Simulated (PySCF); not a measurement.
# RuI₄−: ligand-field states

Wanted: ligand-field states for RuI₄−.

Programs: PySCF 2.14.0, with routines of our own; each step states its level. All values are computed. Atoms count from 0.

## Step 1: The system as given

5 atoms, charge -1, states of the metal's open shell are computed; geometry from: model geometry, bond lengths from ionic radii.

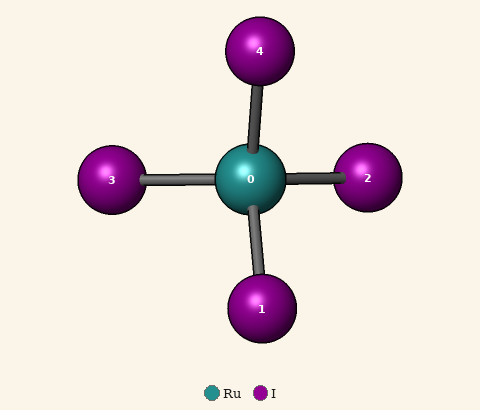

The starting geometry (ruthenium teal, iodine purple); sticks join atoms by distance alone.

## Step 2: Ligand-field states: state-averaged CASSCF

The job: settings as JSON, then the geometry in Å.

```
{"job": {"kind": "lf", "basis": {"metal": "x2c-TZVPall", "ligand": "x2c-SVPall"}, "nevpt": true}, "charge": -1, "metal": "Ru", "open_shell": "d5"}
Ru     0.000000     0.000000     0.000000
I      1.512658     1.512658     1.512658
I     -1.512658    -1.512658     1.512658
I     -1.512658     1.512658    -1.512658
I      1.512658    -1.512658    -1.512658
```

Level: state-averaged CASSCF of the metal d shell, SC-NEVPT2 on the averaged canonical orbitals, state-interaction spin-orbit coupling.

Run with:

```console
$ OMP_NUM_THREADS=1 python lf_run.py task.json out
```

The driver reads the jobs from task.json and runs them one after another.

The log of the run:

```text
basis functions 207, electrons 257, active (5e, 5o)
stage 1: DIIS on the effective Fock matrix, level shift 0.30
cycle   1  E = -32973.5904152762  dE = -3.297e+04  max|g| = 1.403e+00
cycle   2  E = -32975.3472549061  dE = -1.757e+00  max|g| = 9.839e-01
cycle   3  E = -32976.2914733304  dE = -9.442e-01  max|g| = 5.448e-01
cycle   4  E = -32976.3871328583  dE = -9.566e-02  max|g| = 2.991e-01
cycle   5  E = -32976.4322219934  dE = -4.509e-02  max|g| = 2.069e-01
cycle   6  E = -32976.4851436386  dE = -5.292e-02  max|g| = 8.124e-02
cycle   7  E = -32976.4962533158  dE = -1.111e-02  max|g| = 3.318e-02
cycle   8  E = -32976.4989777864  dE = -2.724e-03  max|g| = 2.149e-02
cycle   9  E = -32976.4998881626  dE = -9.104e-04  max|g| = 1.512e-02
cycle  10  E = -32976.5004691509  dE = -5.810e-04  max|g| = 8.677e-03
cycle  11  E = -32976.5004433933  dE =  2.576e-05  max|g| = 1.101e-02
cycle  12  E = -32976.5005416849  dE = -9.829e-05  max|g| = 8.112e-03
cycle  13  E = -32976.5005595736  dE = -1.789e-05  max|g| = 8.002e-03
cycle  14  E = -32976.5005592344  dE =  3.392e-07  max|g| = 8.051e-03
cycle  15  E = -32976.5005665458  dE = -7.311e-06  max|g| = 7.949e-03
cycle  16  E = -32976.5005909787  dE = -2.443e-05  max|g| = 5.621e-03
cycle  17  E = -32976.5005925892  dE = -1.610e-06  max|g| = 6.941e-03
cycle  18  E = -32976.5006031186  dE = -1.053e-05  max|g| = 5.909e-03
cycle  19  E = -32976.5006026133  dE =  5.053e-07  max|g| = 5.161e-03
cycle  20  E = -32976.5006025316  dE =  8.168e-08  max|g| = 6.628e-03
cycle  21  E = -32976.5006001003  dE =  2.431e-06  max|g| = 6.701e-03
cycle  22  E = -32976.5006001398  dE = -3.949e-08  max|g| = 6.663e-03
cycle  23  E = -32976.5006024482  dE = -2.308e-06  max|g| = 6.543e-03
cycle  24  E = -32976.5006093842  dE = -6.936e-06  max|g| = 6.273e-03
cycle  25  E = -32976.5006199950  dE = -1.061e-05  max|g| = 5.769e-03
cycle  26  E = -32976.5006299140  dE = -9.919e-06  max|g| = 4.100e-03
stage 2: quasi-Newton rotations from the point of smallest gradient
cycle  29  E = -32976.5006659947  dE = -3.608e-05  max|g| = 2.128e-03
cycle  30  E = -32976.5006789861  dE = -1.299e-05  max|g| = 6.867e-04
cycle  31  E = -32976.5006808412  dE = -1.855e-06  max|g| = 3.210e-04
cycle  32  E = -32976.5006809344  dE = -9.318e-08  max|g| = 7.606e-05
cycle  33  E = -32976.5006809500  dE = -1.567e-08  max|g| = 2.816e-05
cycle  34  E = -32976.5006809516  dE = -1.586e-09  max|g| = 7.336e-06
converged average energy = -32976.5006809516

 mult deg   label        CASSCF/cm-1   NEVPT2/cm-1
   6   1   6A1                 0.0           0.0
   2   3   2T2             16068.9        3349.7
   4   3   4T1             12350.8        5621.5
   4   3   4T2             14634.2        9276.8
   2   1   2A2             18878.9       11633.4
   4   3   4T2             18391.7       13241.6
   2   3   2T1             20506.1       13405.7
   2   2   2E              21086.0       13908.1
   2   3   2T2             21209.4       14136.8
   4   2   4E              17677.4       14787.8
   4   1   4A1             17558.7       15259.9
   2   3   2T1             25333.0       17498.0
   4   2   4E              22500.2       18636.6
   4   3   4T1             24028.3       20253.9
   2   2   2E              25735.9       20546.0
   2   1   2A1             28147.3       20710.8
   2   1   2A1             24690.0       20721.5
   2   3   2T2             25453.6       20797.2
   2   3   2T2             28378.3       21757.5
   2   3   2T2             30653.0       23346.4
   2   2   2E              30937.6       24835.9
   2   3   2T1             30616.9       25801.9
   2   3   2T1             31281.5       26041.2
   4   1   4A2             31707.0       26061.8
   4   3   4T1             30317.7       26942.6
   2   1   2A2             31917.2       27584.1
   2   3   2T1             34669.1       28366.1
   2   1   2A1             36412.0       28955.3
   2   2   2E              34383.3       29127.5
   4   3   4T2             33960.9       30264.5
   2   3   2T2             35292.4       30901.6
   2   1   2A2             36582.2       32253.2
   2   2   2E              41261.8       33464.7
   2   3   2T1             37010.3       34387.4
   2   2   2E              46123.2       36447.1
   2   3   2T2             43444.3       36496.0
   2   3   2T1             46208.5       37262.5
   2   3   2T2             42787.3       38629.8
   2   1   2A1             47879.5       39602.2
   2   3   2T2             48894.4       40588.0
   2   3   2T1             55650.1       43042.7
   2   2   2E              61128.7       47031.7
   2   3   2T2             62388.8       49436.7

spin-orbit levels / cm-1
      0.00  x2  6A1 0.97
      6.16  x4  6A1 0.98
   3038.89  x2  2T2 0.86 4T1 0.12
   3207.40  x4  2T2 0.91 4T1 0.07
   5804.75  x4  4T1 0.98
   5923.79  x4  4T1 0.91 2T2 0.07
   5992.42  x2  4T1 1.00
   6040.45  x2  4T1 0.85 2T2 0.12
   9056.42  x4  4T2 0.99
   9099.52  x2  4T2 0.99
   9605.31  x4  4T2 0.98
   9824.97  x2  4T2 0.95 2A2 0.04
  11368.58  x2  2A2 0.70 4T2 0.25 4T2 0.04
  13110.89  x4  4T2 0.95
  13185.69  x4  2T1 0.72 2E 0.09 4T2 0.08
  13313.31  x2  4T2 0.73 2A2 0.24
  13401.48  x2  2T1 0.77 4T2 0.14 4E 0.08
  13515.27  x4  4T2 0.70 2E 0.14 2T1 0.12
  13669.15  x2  4T2 0.85 2T1 0.14
  13714.88  x2  2T2 0.74 4E 0.23
  14117.18  x4  2T2 0.72 4E 0.21
```

It took 74 s on 1 thread of Arm Neoverse V2, shared host; peak memory 0.68 GiB.

Warnings kept with the result: strongly covalent, metal-shell active space is small for this complex.

Key values:

```
             quantity     value
spin-orbit constant ζ  519 cm⁻¹
```

Powder susceptibility:

```
T (K)  χT (cm³ K/mol)  μ(eff)
    2           2.490    4.46
    5           3.732    5.46
   10           4.150    5.76
   20           4.266    5.84
   30           4.288    5.86
   50           4.299    5.86
   75           4.302    5.87
  100           4.304    5.87
  150           4.305    5.87
  200           4.306    5.87
  250           4.306    5.87
  300           4.306    5.87
```

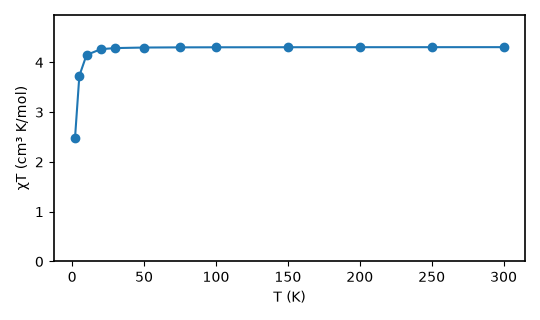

χT against temperature.

## Step 3: Ligand-field states: state-averaged CASSCF (bond length × 0.92)

The job: settings as JSON, then the geometry in Å.

```
{"job": {"kind": "lf", "basis": {"metal": "x2c-TZVPall", "ligand": "x2c-SVPall"}, "nevpt": true, "reuse": true}, "charge": -1, "metal": "Ru", "open_shell": "d5"}
Ru     0.000000     0.000000     0.000000
I      1.391645     1.391645     1.391645
I     -1.391645    -1.391645     1.391645
I     -1.391645     1.391645    -1.391645
I      1.391645    -1.391645    -1.391645
```

With the program's defaults for keys left out, this is: state-averaged CASSCF of the metal d shell, SC-NEVPT2 on the averaged canonical orbitals, state-interaction spin-orbit coupling.

The log of the run:

```text
basis functions 207, electrons 257, active (5e, 5o)
start from the orbitals of the previous structure
stage 1: DIIS on the effective Fock matrix, level shift 0.30
cycle   1  E = -32970.8444796441  dE = -3.297e+04  max|g| = 8.837e+00
cycle   2  E = -32975.0063272493  dE = -4.162e+00  max|g| = 7.835e-01
cycle   3  E = -32975.2210554644  dE = -2.147e-01  max|g| = 8.653e-01
cycle   4  E = -32976.2344825097  dE = -1.013e+00  max|g| = 2.853e-01
cycle   5  E = -32976.3995617188  dE = -1.651e-01  max|g| = 5.641e-02
cycle   6  E = -32976.4040928182  dE = -4.531e-03  max|g| = 4.271e-02
cycle   7  E = -32976.4080440319  dE = -3.951e-03  max|g| = 2.053e-02
cycle   8  E = -32976.4088410288  dE = -7.970e-04  max|g| = 9.604e-03
cycle   9  E = -32976.4090255935  dE = -1.846e-04  max|g| = 6.254e-03
cycle  10  E = -32976.4091038965  dE = -7.830e-05  max|g| = 4.251e-03
...
cycle  33  E = -32976.4091694319  dE = -1.558e-08  max|g| = 1.287e-04
cycle  34  E = -32976.4091694378  dE = -5.952e-09  max|g| = 1.126e-04
cycle  35  E = -32976.4091694400  dE = -2.241e-09  max|g| = 1.045e-04
cycle  36  E = -32976.4091694434  dE = -3.369e-09  max|g| = 9.503e-05
cycle  37  E = -32976.4091694469  dE = -3.485e-09  max|g| = 8.479e-05
cycle  38  E = -32976.4091694495  dE = -2.576e-09  max|g| = 7.458e-05
cycle  39  E = -32976.4091694514  dE = -1.928e-09  max|g| = 6.553e-05
cycle  40  E = -32976.4091694528  dE = -1.404e-09  max|g| = 5.642e-05
stage 2: quasi-Newton rotations from the point of smallest gradient
cycle  43  E = -32976.4091694570  dE = -4.162e-09  max|g| = 2.332e-05
cycle  44  E = -32976.4091694592  dE = -2.234e-09  max|g| = 7.744e-06
converged average energy = -32976.4091694592

 mult deg   label        CASSCF/cm-1   NEVPT2/cm-1
   2   3   2T2                 0.0           0.0
   6   1   6A1             -7479.5        4474.7
   4   3   4T1               -82.1        5746.1
   4   3   4T2              2260.4        8122.9
   2   1   2A2              5093.5       10430.1
   2   2   2E               7187.4       12203.4
   2   3   2T1              6891.3       12203.6
   2   3   2T2              7815.2       12729.0
   4   3   4T2              7354.3       15689.3
   2   3   2T1             11545.0       15877.6
   4   2   4E               7747.2       16878.9
   2   1   2A1             11786.4       16979.4
   4   1   4A1              7933.6       17532.5
   2   3   2T2             13155.8       19302.1
   2   2   2E              13733.0       20120.6
   4   2   4E              12237.1       20403.0
   4   3   4T1             13487.8       20825.5
   2   3   2T2             15323.1       21202.1
   2   1   2A1             15222.4       22743.7
   2   2   2E              18346.8       24288.1
   2   3   2T2             18294.6       24898.5
   2   3   2T1             18783.2       26111.3
   2   3   2T1             19131.5       26180.0
   4   1   4A2             19916.0       26600.0
   2   1   2A2             20784.1       27605.3
   2   3   2T1             22756.1       28437.7
   2   2   2E              22850.6       28631.1
   2   1   2A1             24164.3       29364.1
   2   3   2T2             24218.7       30772.2
   4   3   4T1             21710.0       30827.0
   4   3   4T2             24954.0       32996.2
   2   2   2E              29103.4       34347.3
   2   1   2A2             26730.6       34915.5
   2   2   2E              32731.7       36432.4
   2   3   2T1             32870.3       36438.4
   2   3   2T1             27870.5       36539.7
   2   3   2T2             31511.6       36660.4
   2   3   2T2             36649.6       39849.5
   2   1   2A1             36262.9       40358.7
   2   3   2T2             34532.1       41278.7
   2   3   2T1             41708.1       42463.9
   2   2   2E              47285.9       46336.9
   2   3   2T2             49747.3       50613.5

spin-orbit levels / cm-1
      0.00  x2  2T2 0.97
    773.09  x2  2T2 0.98
    773.11  x2  2T2 0.98
   4771.41  x4  6A1 0.80 4T1 0.19
   4793.01  x2  6A1 0.82 4T1 0.17
   6444.81  x4  4T1 0.83 6A1 0.14
   6509.14  x4  4T1 0.92 6A1 0.05
   6535.47  x2  4T1 0.80 6A1 0.18
   6752.27  x2  4T1 0.99
   8448.66  x4  4T2 0.96
   8450.44  x2  4T2 0.98
   8979.22  x4  4T2 0.97
   9273.80  x2  4T2 0.98
  10948.49  x2  2A2 0.95
  12331.81  x4  2T1 0.63 2E 0.33
  13049.77  x4  2E 0.64 2T1 0.29 2T2 0.04
  13069.57  x2  2T2 0.97
  13138.92  x2  2T1 0.98
  13444.05  x4  2T2 0.91 2T1 0.05
  16018.50  x2  2T1 0.76 4T2 0.22
  16159.43  x2  4T2 0.96 2A2 0.03
  16220.00  x4  4T2 0.96
```

Run time: 85 s. Hardware: 1 thread of Arm Neoverse V2, shared host; peak memory 0.7 GiB.

Warnings kept with the result: strongly covalent, metal-shell active space is small for this complex.

In short:

```
             quantity     value
spin-orbit constant ζ  344 cm⁻¹
```

Powder susceptibility:

```
T (K)  χT (cm³ K/mol)  μ(eff)
    2           0.128    1.01
   20           0.146    1.08
  100           0.228    1.35
  300           0.412    1.81
```

## Step 4: Ligand-field states: state-averaged CASSCF (bond length × 0.96)

The job: settings as JSON, then the geometry in Å.

```
{"job": {"kind": "lf", "basis": {"metal": "x2c-TZVPall", "ligand": "x2c-SVPall"}, "nevpt": true, "reuse": true}, "charge": -1, "metal": "Ru", "open_shell": "d5"}
Ru     0.000000     0.000000     0.000000
I      1.452151     1.452151     1.452152
I     -1.452151    -1.452151     1.452152
I     -1.452151     1.452151    -1.452152
I      1.452151    -1.452151    -1.452152
```

Level: state-averaged CASSCF of the metal d shell, SC-NEVPT2 on the averaged canonical orbitals, state-interaction spin-orbit coupling.

The log of the run:

```text
basis functions 207, electrons 257, active (5e, 5o)
start from the orbitals of the previous structure
stage 1: DIIS on the effective Fock matrix, level shift 0.30
cycle   1  E = -32974.5349848664  dE = -3.297e+04  max|g| = 5.381e+00
cycle   2  E = -32976.4070562557  dE = -1.872e+00  max|g| = 4.089e-01
cycle   3  E = -32976.4610651094  dE = -5.401e-02  max|g| = 8.600e-02
cycle   4  E = -32976.4652856144  dE = -4.221e-03  max|g| = 4.029e-02
cycle   5  E = -32976.4687460213  dE = -3.460e-03  max|g| = 1.966e-02
cycle   6  E = -32976.4691481804  dE = -4.022e-04  max|g| = 1.364e-02
cycle   7  E = -32976.4693043071  dE = -1.561e-04  max|g| = 9.806e-03
cycle   8  E = -32976.4694111713  dE = -1.069e-04  max|g| = 4.545e-03
cycle   9  E = -32976.4694242419  dE = -1.307e-05  max|g| = 2.634e-03
cycle  10  E = -32976.4694303493  dE = -6.107e-06  max|g| = 1.437e-03
...
cycle  27  E = -32976.4694350967  dE =  3.004e-08  max|g| = 1.910e-04
cycle  28  E = -32976.4694350274  dE =  6.924e-08  max|g| = 2.692e-04
cycle  29  E = -32976.4694348667  dE =  1.608e-07  max|g| = 3.175e-04
cycle  30  E = -32976.4694344914  dE =  3.753e-07  max|g| = 5.627e-04
cycle  31  E = -32976.4694336913  dE =  8.001e-07  max|g| = 7.962e-04
cycle  32  E = -32976.4694318031  dE =  1.888e-06  max|g| = 1.051e-03
stage 2: quasi-Newton rotations from the point of smallest gradient
cycle  35  E = -32976.4694351714  dE = -4.463e-08  max|g| = 8.827e-05
cycle  36  E = -32976.4694352066  dE = -3.524e-08  max|g| = 3.939e-05
cycle  37  E = -32976.4694352099  dE = -3.296e-09  max|g| = 1.359e-05
cycle  38  E = -32976.4694352104  dE = -5.020e-10  max|g| = 3.152e-06
converged average energy = -32976.4694352104

 mult deg   label        CASSCF/cm-1   NEVPT2/cm-1
   2   3   2T2                 0.0           0.0
   6   1   6A1            -12163.9         237.4
   4   3   4T1             -2063.1        3858.1
   4   3   4T2               369.1        6877.4
   2   1   2A2              3851.3        9245.9
   2   3   2T1              5564.6       11024.9
   2   2   2E               6044.3       11259.4
   2   3   2T2              6400.4       11647.1
   4   3   4T2              4515.1       12569.8
   4   2   4E               4408.4       13923.1
   4   1   4A1              4398.2       14477.8
   2   3   2T1             10333.3       14947.9
   2   1   2A1             10395.5       17605.5
   4   2   4E               9057.2       17613.2
   4   3   4T1             10573.1       18645.9
   2   2   2E              11590.5       18768.9
   2   3   2T2             11208.2       18780.6
   2   3   2T2             13687.8       19089.5
   2   1   2A1             13246.1       19378.2
   2   3   2T2             16118.2       22320.4
   2   2   2E              16500.1       22706.3
   2   3   2T1             16481.8       24113.5
   2   3   2T1             16998.2       24244.4
   4   1   4A2             17580.5       24448.0
   2   1   2A2             18169.4       25750.4
   2   3   2T1             20512.9       26583.8
   4   3   4T1             17513.1       26935.2
   2   2   2E              20459.5       27058.8
   2   1   2A1             22011.8       27297.7
   2   3   2T2             21621.7       29139.1
   4   3   4T2             21056.2       29686.2
   2   1   2A2             23228.8       31649.6
   2   2   2E              26865.7       32127.1
   2   3   2T1             24062.4       33596.3
   2   3   2T2             29027.8       34322.0
   2   2   2E              31167.8       34353.7
   2   3   2T1             31410.2       35072.3
   2   1   2A1             33775.1       38094.9
   2   3   2T2             30450.3       38412.9
   2   3   2T2             34662.8       38557.0
   2   3   2T1             40410.4       40777.0
   2   2   2E              45999.9       44828.5
   2   3   2T2             47529.5       47840.8

spin-orbit levels / cm-1
      0.00  x2  2T2 0.85 6A1 0.07 4T1 0.07
    403.36  x4  2T2 0.72 6A1 0.22 4T1 0.05
    672.90  x2  6A1 0.89 2T2 0.09
    678.52  x4  6A1 0.74 2T2 0.24
   4421.85  x4  4T1 0.94 6A1 0.04
   4511.97  x4  4T1 0.97
   4518.77  x2  4T1 0.91 2T2 0.05 6A1 0.04
   4694.86  x2  4T1 1.00
   7066.52  x4  4T2 0.98
   7100.79  x2  4T2 0.99
   7620.40  x4  4T2 0.98
   7928.01  x2  4T2 0.99
   9534.62  x2  2A2 0.91 4T2 0.08
  11206.72  x2  2T1 0.75 2E 0.20
  11206.73  x2  2T1 0.75 2E 0.20
  11661.58  x2  2T1 0.97
  11819.53  x2  2T2 0.92 4E 0.05
  11821.15  x4  2E 0.73 2T1 0.20 4T2 0.04
  12103.13  x2  2T2 0.87 4T2 0.08
  12103.15  x2  2T2 0.87 4T2 0.08
  12930.27  x2  4T2 0.90 2A2 0.08
  13012.38  x2  4T2 0.90 2T2 0.07
  13012.41  x2  4T2 0.90 2T2 0.07
```

Wall time 74 s (1 thread of Arm Neoverse V2, shared host); peak memory 0.7 GiB.

Warnings kept with the result: strongly covalent, metal-shell active space is small for this complex.

From this job:

```
             quantity     value
spin-orbit constant ζ  440 cm⁻¹
```

Powder susceptibility:

```
T (K)  χT (cm³ K/mol)  μ(eff)
    2           0.240    1.39
   20           0.295    1.54
  100           0.538    2.07
  300           1.188    3.08
```

[end of part 1 of 2]
